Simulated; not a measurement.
**SnSe3: a trial structure relaxed**

Aim: relax a trial structure of SnSe3 and see where it ends.

Computed with an electronic-structure code (DFT PBE, scalar-relativistic, plane waves, PAW, unless a step's input says otherwise).

**1. The structure to begin with**

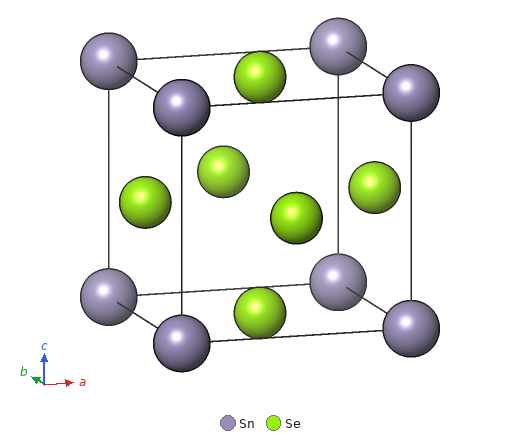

Start, viewed slightly off an axis; tin purple, selenium green. Atoms on the faces are drawn again on the opposite ones.

As a file:

```
Sn Se
1.0
     4.83703    0.00000    0.00000
     0.00000    4.83703    0.00000
     0.00000    0.00000    4.83703
Sn Se
1 3
Cartesian
  0.0000 0.0000 0.0000
  0.0000 2.4185 2.4185
  2.4185 0.0000 2.4185
  2.4185 2.4185 0.0000
```

A structure generator made this guess: species swapped into a database cell of NbIr3 (Pm-3m, No. 221), with Sn on the Nb sites and Se on the Ir sites. Its size is a rough estimate.

**2. A first look at the guess**

input.yaml

```yaml
crystal:
  lattice:
    - [4.83703199, 0.0, 0.0]
    - [0.0, 4.83703199, 0.0]
    - [0.0, 0.0, 4.83703199]
  atoms:
    - { symbol: Sn, position: [0.0, 0.0, 0.0] }
    - { symbol: Se, position: [0.0, 0.5, 0.5] }
    - { symbol: Se, position: [0.5, 0.0, 0.5] }
    - { symbol: Se, position: [0.5, 0.5, 0.0] }
basis:
  ecutwfc: 420
kpoints:
  mp_grid: { grid: [4, 4, 4] }
hamiltonian:
  xc: pbe
scf:
  occupations: { method: gaussian, width: 0.1 }
  lower_state_search: "off"
output:
  forces: true
  stress: true
  eigenvalues: true
```

Run with:

```sh
dft run input.yaml --threads 1 --pin off --max-ram 2560MiB --backend cpu --events-out ev --progress --plain --runs-dir out
```

The program printed, cut to the lines that bear on the results:

```text
[...]
SCF converged after 7 iterations
Free energy (F): -22429.516189 eV
[...]
E sigma→0 (E₀):  -22429.504309 eV
Entropy (-TS):   -0.023758 eV (-5.940 meV/atom)
Fermi energy:    7.171243 eV
[...]
--- Forces (eV/Å), atoms counted from 1 ---
  atom   1  Sn    -0.00000000     0.00000000    -0.00000000
  atom   2  Se     0.00000000     0.00000000     0.00000000
  atom   3  Se     0.00000000    -0.00000000     0.00000000
  atom   4  Se     0.00000000     0.00000000     0.00000000
[...]
--- Stress (GPa, compression-positive) ---
       -6.734539       0.000000       0.000000
        0.000000      -6.734539       0.000000
        0.000000       0.000000      -6.734539
  P = ⅓ Tr σ = -6.7345 GPa (-67.345 kbar)
--- Band table (eV; the first three rows and the last of 10) ---
[...]
```

Run time: 2.6 s. Hardware: 1 thread of Arm Neoverse V1, shared host; peak memory 0.36 GiB.

The probe gives pressure -6.7 GPa, largest force 0.00 eV/Å, gap on this mesh none (metal). A cheap, loose relaxation comes first.

**3. Rough relaxation on the coarse mesh**

Changes to input.yaml since step 2:

```diff
@@ -23 +23,6 @@
   eigenvalues: true
+relax:
+  adjacent_minimum: "off"
+  f_tol: 0.04
+  max_steps: 70
+  cell: { stress_tol: 0.4 }
```

Run with:

```sh
dft run input.yaml --threads 1 --pin off --max-ram 2560MiB --backend cpu --events-out ev --progress --plain --runs-dir out
```

The program printed:

```text
Warning: RAYON_NUM_THREADS=1 ignored (pool sized by the plan → 1); use --threads N
Engine: dft, aarch64-unknown-linux-gnu
Pseudopotentials: kind: paw
Pseudopotential: Sn, paw, valence charge 14, recommended cutoff 420 eV (normal), Sn.paw
Pseudopotential: Se, paw, valence charge 16, recommended cutoff 420 eV (normal), Se.paw
Functional definition: PBE
  parameter kappa = 0.804
  parameter beta = 0.06672455060314922
  exchange = pbe_x(kappa = kappa, mu = beta*pi^2/3)
  correlation = pbe_c(beta = beta)
Crystal: 4 atoms, lattice volume = 113.171 Å³
Basis set: ecut = 420 eV, 2205 PW (Γ), exchange–correlation on 72×72×72 points (8 copies of the dense FFT grid, shifted against one another)
Bands: 38, of which v1, the nominal top of the filled ones, is band 31 counted from 1 (30 counted from 0)
Symmetry: 48 space group operations
Space group: Pm-3m (ITA 221), of the structure as read, at distance tolerance 4.8e-5 Å
k-points: 10 of 64
Non-local potential: Sn, projectors of the file, l = 0: 2, l = 1: 2, l = 2: 2, l = 3: 2
Non-local potential: Se, projectors of the file, l = 0: 2, l = 1: 2, l = 2: 3, l = 3: 1
PAW form: soft (Blöchl's): semilocal exchange-correlation on the pseudo side does not see the compensation charge
PAW one-centre angular grid: Sn, 590 points (default); XC on 64 Gauss nodes
PAW one-centre angular grid: Se, 590 points (default); XC on 64 Gauss nodes
Initial density: superposition of atomic densities (neutral atoms: chi_scale 0, normalization atom), corrected by the library's trained network
Initial wavefunctions: pseudopotential atomic-orbital guess
Functional: x = pbe(κ = 0.804, μ = 0.2195149727645171), c = pbe(β = 0.06672455060314922)
SCF iter   1: F=—  HF=-22429.520019 eV  |F-HF|=—  |Δ(HF+E_count)|=         —  Δρ=3.40e-3  dr2=1.14e-2  ethr=1.77e-3  ⟨swp⟩=7.1  Hψ=1530  notcnv=0  defer=1
preconditioner: auto → Resta (q_TF=auto, 2.468 Å⁻¹)  ε∞=4.6  [insulator: Δε(μ)=0.202 eV  Ē_g=8.675 eV  σ=0.100 eV  W_gap=0.67  n_scr=26 (ndim 8)  ℏωp=16.4 eV  f_vac=0.000  D(μ)=4.90/eV (n_scr^D=32)  ε∞_Penn≈4.6]
SCF iter   2: F=—  HF=-22429.516603 eV  |F-HF|=—  |Δ(HF+E_count)|=   3.42e-3  Δρ=1.69e-3  dr2=2.95e-3  ethr=1.84e-5  ⟨swp⟩=2.0  Hψ=535  notcnv=0  defer=1
SCF iter   3: F=—  HF=-22429.516179 eV  |F-HF|=—  |Δ(HF+E_count)|=   4.24e-4  Δρ=2.65e-4  dr2=1.08e-4  ethr=4.76e-6  ⟨swp⟩=2.0  Hψ=462  notcnv=0  defer=1
SCF iter   4: F=—  HF=-22429.516147 eV  |F-HF|=—  |Δ(HF+E_count)|=   3.11e-5  Δρ=1.26e-4  dr2=2.85e-5  ethr=1.75e-7  ⟨swp⟩=2.6  Hψ=634  notcnv=0  defer=1
SCF iter   5: F=—  HF=-22429.516190 eV  |F-HF|=—  |Δ(HF+E_count)|=   4.21e-5  Δρ=3.87e-5  dr2=1.70e-6  ethr=4.59e-8  ⟨swp⟩=2.0  Hψ=510  notcnv=0  defer=1
SCF iter   6: F=—  HF=-22429.516189 eV  |F-HF|=—  |Δ(HF+E_count)|=   9.91e-7  Δρ=1.66e-5  dr2=3.48e-7  ethr=2.75e-9  ⟨swp⟩=2.0  Hψ=666  notcnv=0  defer=1
SCF iter   7: F=-22429.516189 eV  HF=-22429.516189 eV  |F-HF|=1.43e-8  |Δ(HF+E_count)|=   4.29e-8  Δρ=5.25e-6  dr2=2.29e-8  ethr=1.61e-10  ⟨swp⟩=9.4  Hψ=1734  notcnv=0
SCF 1 converged in 7 iterations: F = -22429.516189 eV  dr2 = 2.29e-8
relax step   1: F+E_penalty+E_count = -22429.51618852 eV  Δ(F+E_penalty+E_count) = +0.000e0 eV  max|allowed force component| = 5.160e-30 eV/Å  Δτ_max = 0.0000 Å  P = -6.735 GPa  Ω = 113.171 Å³  (7 SCF iters, dr2 threshold 1.00e-7 eV, accepted)
Crystal: 4 atoms, lattice volume = 97.625 Å³
Basis set: ecut = 420 eV, 1935 PW (Γ), exchange–correlation on 72×72×72 points (8 copies of the dense FFT grid, shifted against one another)
Initial density: handed on by an earlier stage of this run
Initial wavefunctions: those handed on with the density
iter 1 solved again at ethr=1.28e-4 eV; its pass at ethr=3.10e-3 eV (dr2=7.92e-2 eV) is discarded
SCF iter   1: F=—  HF=-22430.003605 eV  |F-HF|=—  |Δ(HF+E_count)|=         —  Δρ=4.56e-3  dr2=7.69e-2  ethr=1.28e-4  ⟨swp⟩=1.1  Hψ=1808  notcnv=0
preconditioner: auto → Resta (q_TF=auto, 2.529 Å⁻¹)  ε∞=4.6  [insulator: Δε(μ)=0.230 eV  Ē_g=9.251 eV  σ=0.100 eV  W_gap=0.67  n_scr=26 (ndim 8)  ℏωp=17.6 eV  f_vac=0.000  D(μ)=4.58/eV (n_scr^D=32)  ε∞_Penn≈4.6]
SCF iter   2: F=—  HF=-22429.986873 eV  |F-HF|=—  |Δ(HF+E_count)|=   1.67e-2  Δρ=2.63e-3  dr2=2.62e-2  ethr=1.24e-4  ⟨swp⟩=1.7  Hψ=405  notcnv=0
SCF iter   3: F=—  HF=-22429.978311 eV  |F-HF|=—  |Δ(HF+E_count)|=   8.56e-3  Δρ=4.19e-4  dr2=2.96e-4  ethr=4.23e-5  ⟨swp⟩=2.0  Hψ=530  notcnv=0
SCF iter   4: F=—  HF=-22429.978286 eV  |F-HF|=—  |Δ(HF+E_count)|=   2.45e-5  Δρ=1.45e-4  dr2=2.23e-5  ethr=4.77e-7  ⟨swp⟩=2.1  Hψ=757  notcnv=0  defer=2
SCF iter   5: F=—  HF=-22429.978284 eV  |F-HF|=—  |Δ(HF+E_count)|=   2.27e-6  Δρ=4.22e-5  dr2=1.75e-6  ethr=3.60e-8  ⟨swp⟩=2.0  Hψ=669  notcnv=0  defer=2
SCF iter   6: F=-22429.978284 eV  HF=-22429.978284 eV  |F-HF|=1.16e-7  |Δ(HF+E_count)|=   1.49e-7  Δρ=1.46e-5  dr2=1.77e-7  ethr=6.45e-10  ⟨swp⟩=7.9  Hψ=1740  notcnv=0
SCF 2 converged in 6 iterations: F = -22429.978284 eV  dr2 = 1.77e-7
relax step   2: F+E_penalty+E_count = -22429.97828430 eV  Δ(F+E_penalty+E_count) = -4.621e-1 eV  max|allowed force component| = 1.812e-30 eV/Å  Δτ_max = 0.0000 Å  P = -2.124 GPa  Ω = 97.625 Å³  energy of the carried Pulay correction = +1.317e-3 eV  (6 SCF iters, dr2 threshold 4.00e-7 eV, accepted)
Crystal: 4 atoms, lattice volume = 91.826 Å³
Basis set: ecut = 420 eV, 1791 PW (Γ), exchange–correlation on 72×72×72 points (8 copies of the dense FFT grid, shifted against one another)
iter 1 solved again at ethr=1.57e-5 eV; its pass at ethr=3.10e-3 eV (dr2=9.74e-3 eV) is discarded
SCF iter   1: F=—  HF=-22430.010022 eV  |F-HF|=—  |Δ(HF+E_count)|=         —  Δρ=1.70e-3  dr2=9.33e-3  ethr=1.57e-5  ⟨swp⟩=1.2  Hψ=1782  notcnv=0
preconditioner: auto → Resta (q_TF=auto, 2.555 Å⁻¹)  ε∞=3.3  [insulator: Δε(μ)=0.152 eV  Ē_g=14.549 eV  σ=0.100 eV  W_gap=0.68  n_scr=26 (ndim 8)  ℏωp=21.9 eV  f_vac=0.000  D(μ)=3.48/eV (n_scr^D=26)  ε∞_Penn≈3.3]
SCF iter   2: F=—  HF=-22430.007875 eV  |F-HF|=—  |Δ(HF+E_count)|=   2.15e-3  Δρ=9.15e-4  dr2=2.87e-3  ethr=1.50e-5  ⟨swp⟩=1.4  Hψ=384  notcnv=0
SCF iter   3: F=—  HF=-22430.006930 eV  |F-HF|=—  |Δ(HF+E_count)|=   9.45e-4  Δρ=1.33e-4  dr2=1.91e-5  ethr=4.63e-6  ⟨swp⟩=2.0  Hψ=458  notcnv=0
SCF iter   4: F=—  HF=-22430.006935 eV  |F-HF|=—  |Δ(HF+E_count)|=   5.01e-6  Δρ=3.81e-5  dr2=1.11e-6  ethr=3.07e-8  ⟨swp⟩=2.0  Hψ=530  notcnv=0
iter 5 did not close the SCF: its close was put off for the readings that it lacked (scf_convergence_deferred on its scf_iter line)
SCF iter   5: F=-22430.006935 eV  HF=-22430.006935 eV  |F-HF|=3.83e-9  |Δ(HF+E_count)|=   1.08e-7  Δρ=7.73e-6  dr2=5.22e-8  ethr=1.80e-9  ⟨swp⟩=2.4  Hψ=625  notcnv=0
SCF iter   6: F=-22430.006935 eV  HF=-22430.006936 eV  |F-HF|=1.29e-8  |Δ(HF+E_count)|=   2.75e-8  Δρ=1.92e-6  dr2=3.05e-9  ethr=8.42e-11  ⟨swp⟩=2.7  Hψ=1292  notcnv=0
the search or the solves at the SCF's close seem to have found levels that the self-consistency loop had missed (the run counts 1). By its estimate they hold under 1e-12 electrons; where the run keeps them, the occupations were computed again with them
SCF 3 converged in 6 iterations: F = -22430.006935 eV  dr2 = 3.05e-9
relax step   3: F+E_penalty+E_count = -22430.00693550 eV  Δ(F+E_penalty+E_count) = -2.865e-2 eV  max|allowed force component| = 9.532e-31 eV/Å  Δτ_max = 0.0000 Å  P = +0.786 GPa  Ω = 91.826 Å³  energy of the carried Pulay correction = +1.863e-3 eV  (6 SCF iters, dr2 threshold 4.00e-7 eV, accepted)
Crystal: 4 atoms, lattice volume = 93.322 Å³
Basis set: ecut = 420 eV, 1839 PW (Γ), exchange–correlation on 72×72×72 points (8 copies of the dense FFT grid, shifted against one another)
iter 1 solved again at ethr=1.66e-6 eV; its pass at ethr=3.10e-3 eV (dr2=1.03e-3 eV) is discarded
SCF iter   1: F=—  HF=-22430.010163 eV  |F-HF|=—  |Δ(HF+E_count)|=         —  Δρ=4.73e-4  dr2=7.84e-4  ethr=1.66e-6  ⟨swp⟩=2.0  Hψ=1768  notcnv=0
preconditioner: auto → Resta (q_TF=auto, 2.549 Å⁻¹)  ε∞=3.3  [insulator: Δε(μ)=0.130 eV  Ē_g=14.454 eV  σ=0.100 eV  W_gap=0.62  n_scr=26 (ndim 8)  ℏωp=21.7 eV  f_vac=0.000  D(μ)=3.60/eV (n_scr^D=26)  ε∞_Penn≈3.3]
SCF iter   2: F=—  HF=-22430.009976 eV  |F-HF|=—  |Δ(HF+E_count)|=   1.87e-4  Δρ=2.61e-4  dr2=2.49e-4  ethr=1.26e-6  ⟨swp⟩=1.4  Hψ=384  notcnv=0
SCF iter   3: F=—  HF=-22430.009900 eV  |F-HF|=—  |Δ(HF+E_count)|=   7.59e-5  Δρ=4.07e-5  dr2=1.40e-6  ethr=4.02e-7  ⟨swp⟩=2.0  Hψ=461  notcnv=0
iter 4 did not close the SCF: its close was put off for the readings that it lacked (scf_convergence_deferred on its scf_iter line)
SCF iter   4: F=-22430.009901 eV  HF=-22430.009901 eV  |F-HF|=5.59e-8  |Δ(HF+E_count)|=   4.78e-7  Δρ=1.17e-5  dr2=1.19e-7  ethr=2.26e-9  ⟨swp⟩=2.4  Hψ=610  notcnv=0
iter 5 did not close the SCF: its close was put off for the readings that it lacked (scf_convergence_deferred on its scf_iter line)
SCF iter   5: F=-22430.009901 eV  HF=-22430.009901 eV  |F-HF|=1.46e-8  |Δ(HF+E_count)|=   7.23e-9  Δρ=3.08e-6  dr2=1.17e-8  ethr=1.92e-10  ⟨swp⟩=2.0  Hψ=679  notcnv=0
SCF iter   6: F=-22430.009901 eV  HF=-22430.009901 eV  |F-HF|=5.89e-10  |Δ(HF+E_count)|=   6.01e-9  Δρ=1.24e-6  dr2=1.18e-9  ethr=1.88e-11  ⟨swp⟩=1.2  Hψ=1152  notcnv=0
SCF 4 converged in 6 iterations: F = -22430.009901 eV  dr2 = 1.18e-9
relax step   4: F+E_penalty+E_count = -22430.00990059 eV  Δ(F+E_penalty+E_count) = -2.965e-3 eV  max|allowed force component| = 1.052e-30 eV/Å  Δτ_max = 0.0000 Å  P = -0.100 GPa  Ω = 93.322 Å³  energy of the carried Pulay correction = +1.719e-3 eV  (6 SCF iters, dr2 threshold 4.00e-7 eV, accepted)
Basis set: ecut = 420 eV, 1839 PW (Γ), exchange–correlation on 64×64×64 points (8 copies of the dense FFT grid, shifted against one another)
Initial wavefunctions: pseudopotential atomic-orbital guess (no wavefunctions were taken with the density)
iter 1 solved again at ethr=4.44e-8 eV; its pass at ethr=3.10e-3 eV (dr2=2.75e-5 eV) is discarded
SCF iter   1: F=—  HF=-22430.008259 eV  |F-HF|=—  |Δ(HF+E_count)|=         —  Δρ=1.08e-4  dr2=1.38e-6  ethr=4.44e-8  ⟨swp⟩=3.0  Hψ=2496  notcnv=0
preconditioner: auto → Resta (q_TF=auto, 2.549 Å⁻¹)  ε∞=3.3  [insulator: Δε(μ)=0.124 eV  Ē_g=14.463 eV  σ=0.100 eV  W_gap=0.61  n_scr=26 (ndim 8)  ℏωp=21.7 eV  f_vac=0.000  D(μ)=3.65/eV (n_scr^D=26)  ε∞_Penn≈3.3]
SCF iter   2: F=—  HF=-22430.008196 eV  |F-HF|=—  |Δ(HF+E_count)|=   6.26e-5  Δρ=5.76e-5  dr2=5.31e-7  ethr=2.22e-9  ⟨swp⟩=2.0  Hψ=686  notcnv=0
SCF iter   3: F=—  HF=-22430.008198 eV  |F-HF|=—  |Δ(HF+E_count)|=   1.69e-6  Δρ=1.85e-5  dr2=7.41e-8  ethr=8.56e-10  ⟨swp⟩=2.0  Hψ=536  notcnv=0
iter 4 did not close the SCF: its close was put off for the readings that it lacked (scf_convergence_deferred on its scf_iter line)
SCF iter   4: F=-22430.008198 eV  HF=-22430.008198 eV  |F-HF|=5.78e-10  |Δ(HF+E_count)|=   1.68e-7  Δρ=1.33e-6  dr2=7.01e-10  ethr=1.20e-10  ⟨swp⟩=2.4  Hψ=567  notcnv=0
iter 5 did not close the SCF: its close was put off for the readings that it lacked (scf_convergence_deferred on its scf_iter line)
SCF iter   5: F=-22430.008198 eV  HF=-22430.008198 eV  |F-HF|=1.46e-11  |Δ(HF+E_count)|=  3.49e-10  Δρ=4.13e-7  dr2=8.81e-11  ethr=1.13e-12  ⟨swp⟩=2.0  Hψ=644  notcnv=0
SCF iter   6: F=-22430.008198 eV  HF=-22430.008198 eV  |F-HF|=7.28e-12  |Δ(HF+E_count)|=  2.18e-11  Δρ=3.21e-8  dr2=1.52e-12  ethr=1.00e-12  ⟨swp⟩=2.2  Hψ=1123  notcnv=0
SCF 5 converged in 6 iterations: F = -22430.008198 eV  dr2 = 1.52e-12
relax step   5: F+E_penalty+E_count = -22430.00819805 eV  Δ(F+E_penalty+E_count) = +1.703e-3 eV  max|allowed force component| = 2.235e-30 eV/Å  Δτ_max = 0.0000 Å  P = -0.103 GPa  Ω = 93.322 Å³  stress off target by 1.03e-1 GPa  SCF on the basis re-selected at this cell (its energy is not comparable with the rows above)  (6 SCF iters)
basis re-selected at this cell: Δ(F+E_penalty+E_count) = +1.703e-3 eV, ΔP = -0.003 GPa vs the last step (what re-selecting the basis moved, of the pressure what is left beyond the Pulay correction that the steps carried, after the strain that the cell walked since its last selection, with what the two solves' SCF thresholds leave and, on support functions, any second-order correction that the steps lacked; it is no measure of the basis error at this ecutwfc). The dense FFT grid was sized anew with the basis: this SCF ran on 32×32×32 points, the steps before it on 36×36×36, so part of this shift can come from that change (see relax.cell in the input reference). This SCF's stress stands 1.03e-1 GPa from its target on what of the cell is left free (relax.cell.stress_tol is 4.00e-1 GPa) and its largest allowed force component is 2.24e-30 eV/Å (relax.f_tol is 4.00e-2 eV/Å): within both
SCF converged after 6 iterations
Free energy (F): -22430.008198 eV
Harris-Foulkes:  -22430.008198 eV  (|F-HF|=7.28e-12)
Internal energy: -22429.989964 eV  (E = F + TS)
E sigma→0 (E₀):  -22429.999081 eV
Entropy (-TS):   -0.018234 eV (-4.559 meV/atom)
Fermi energy:    9.994621 eV
--- Per-component energies (eV) ---
  E_band       = -1158.769193
  E_kinetic    = 534.932878
  E_local      = -7370.888759  (includes V_loc(G=0)·N_el)
  E_nonlocal   = -1816.998452
  E_hartree    = 3789.054636
  E_xc         = -693.573692
  E_vxc        = -387.963931  (∫ρ·V_xc dr)
  E_paw        = -9868.035500  (= ΣΔE_a)
  E_vpaw       = 304.041542  (= ΣTr[D̂ρ^β])
  E_aug_tail   = -0.001738  (compensation charges beyond the density's cutoff)
  E_ewald      = -7004.479337
  E_smearing   = -0.018234  (= −TS)
  E_closure    = -0.000000  (closes the sum)
  Σ components = -22430.008198   (vs F -22430.008198, Δ=0.00e0)
--- Forces (eV/Å), atoms counted from 1 ---
  atom   1  Sn    -0.00000000    -0.00000000    -0.00000000
  atom   2  Se     0.00000000     0.00000000    -0.00000000
  atom   3  Se    -0.00000000     0.00000000     0.00000000
  atom   4  Se     0.00000000     0.00000000    -0.00000000
  max |Σ_I F_I| component: 2.63e-30 eV/Å
--- Stress (GPa, compression-positive) ---
       -0.102977      -0.000000      -0.000000
       -0.000000      -0.102977      -0.000000
       -0.000000      -0.000000      -0.102977
  P = ⅓ Tr σ = -0.1030 GPa (-1.030 kbar)
--- Band table (eV; the first three rows and the last of 10) ---
  k-point 0: bands = ["-37.9875", "-37.9835", "-37.9835", "-37.9584", "-37.9584", "-37.9584", "-37.9502", "-37.9502", "-37.9502", "-37.8689", "-37.8689", "-37.8689", "-37.8684", "-37.8684", "-37.8642", "-11.5871", "-11.5871", "-11.5782", "-11.5782", "-11.5782", "-4.7040", "-1.5743", "-1.5743", "4.3932", "5.1137", "5.1137", "5.1137", "9.0413", "9.0413", "9.0413", "10.4051", "10.4051", "10.4051", "14.9224", "14.9224", "15.0857", "15.0857", "15.0857"]
  k-point 1: bands = ["-37.9870", "-37.9840", "-37.9835", "-37.9584", "-37.9572", "-37.9572", "-37.9514", "-37.9514", "-37.9502", "-37.8689", "-37.8689", "-37.8689", "-37.8684", "-37.8679", "-37.8647", "-11.5863", "-11.5833", "-11.5799", "-11.5799", "-11.5781", "-4.3838", "-2.1511", "-1.5419", "3.5341", "5.5223", "5.5223", "7.0538", "8.3778", "8.3778", "8.4553", "9.5804", "10.2143", "10.2143", "13.1880", "14.0240", "14.0240", "16.1247", "16.5490"]
  k-point 2: bands = ["-37.9861", "-37.9848", "-37.9835", "-37.9584", "-37.9543", "-37.9543", "-37.9543", "-37.9543", "-37.9502", "-37.8690", "-37.8690", "-37.8690", "-37.8684", "-37.8670", "-37.8656", "-11.5856", "-11.5816", "-11.5816", "-11.5795", "-11.5781", "-3.7502", "-3.0303", "-1.5087", "3.3161", "6.4274", "6.4274", "7.0714", "7.0714", "7.9943", "8.2465", "10.0743", "10.4382", "10.4382", "10.9169", "13.1953", "13.1953", "17.4897", "18.1240"]
  k-point 9: bands = ["-37.9849", "-37.9849", "-37.9849", "-37.9549", "-37.9549", "-37.9549", "-37.9537", "-37.9537", "-37.9537", "-37.8704", "-37.8682", "-37.8682", "-37.8668", "-37.8668", "-37.8668", "-11.5872", "-11.5872", "-11.5872", "-11.5741", "-11.5741", "-2.5090", "-2.5090", "-2.5090", "3.5835", "4.1678", "4.3931", "4.3931", "4.3931", "11.1952", "11.1952", "11.1952", "11.3067", "11.3067", "15.3487", "15.3487", "15.3487", "17.9918", "17.9918"]
--- Relaxed structure (4 steps of the walk, 4 accepted, 1 SCFs on fresh bases) ---
  F+E_penalty+E_count = -22430.00819805 eV   max|allowed force component| = 2.235e-30 eV/Å   (the final SCF, on the basis selected at the relaxed cell)
  cell:  # Å, volume = 93.3223 Å³
    - [4.535882979464752, 8.9876730738071e-34, -8.552847072295026e-50]
    - [1.4123486258839727e-33, 4.535882979464752, 0.0]
    - [-1.0271626370065259e-33, 0.0, 4.535882979464752]
  atoms:
    - { symbol: Sn, position: [-3.3180297828113654e-36, 9.850400917714352e-37, 4.9770446742168754e-36] }
    - { symbol: Se, position: [3.318029782813881e-36, 0.5, 0.5] }
    - { symbol: Se, position: [0.5, 5.754707904558205e-36, 0.5] }
    - { symbol: Se, position: [0.5, 0.5, 4.9770446742148e-36] }
```

Run time: 14 s. Hardware: 1 thread of Arm Neoverse V1, shared host; peak memory 0.38 GiB.

The steps of the relaxation:

| step | energy from step 1 (eV/cell) | largest force component (eV/Å) | pressure (GPa) | volume (Å³) |
| --- | --- | --- | --- | --- |
| 1 | 0.0000 | 0.0000 | -6.73 | 113.17 |
| 2 | -0.4621 | 0.0000 | -2.12 | 97.62 |
| 3 | -0.4907 | 0.0000 | 0.79 | 91.83 |
| 4 | -0.4937 | 0.0000 | -0.10 | 93.32 |
| 5 | -0.4920 | 0.0000 | -0.10 | 93.32 |

Step 1 is the start. Step 5 repeats the geometry before it on a plane-wave basis chosen anew for that cell, so its energy need not be comparable with the rows above.

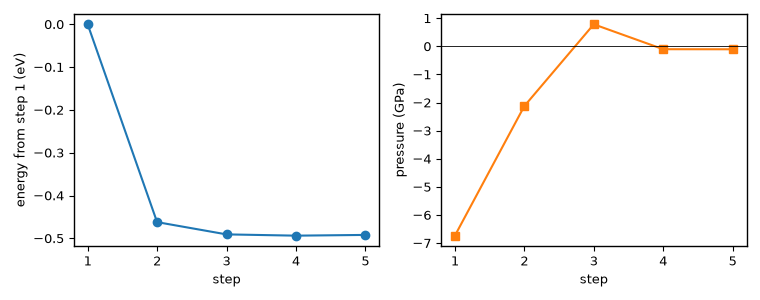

Energy and pressure along the relaxation.

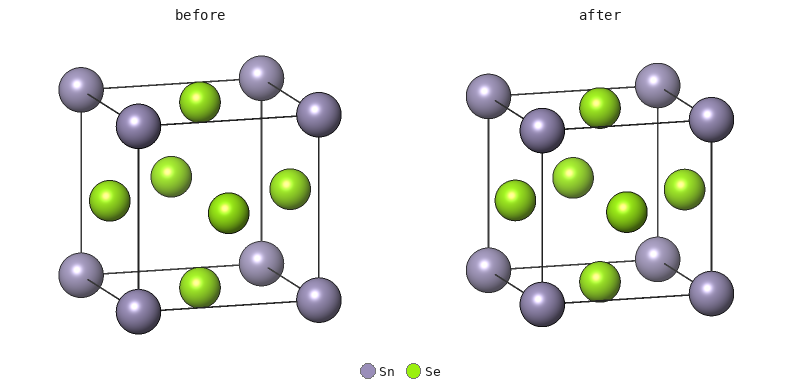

Before and after, at one scale.

|  | before | after | change |
| --- | --- | --- | --- |
| a (Å) | 4.837 | 4.536 | -6.2 % |
| b (Å) | 4.837 | 4.536 | -6.2 % |
| c (Å) | 4.837 | 4.536 | -6.2 % |
| volume (Å³/atom) | 28.29 | 23.33 | -17.5 % |
| shortest distance (Å) | 3.420 | 3.207 | -6.2 % |
| space group (0.01 Å) | Pm-3m | Pm-3m | same |

Forces and stress were held to the start's 48 operations: a distortion of lower symmetry was not tested.

(Part 1 of 2 ends here.)
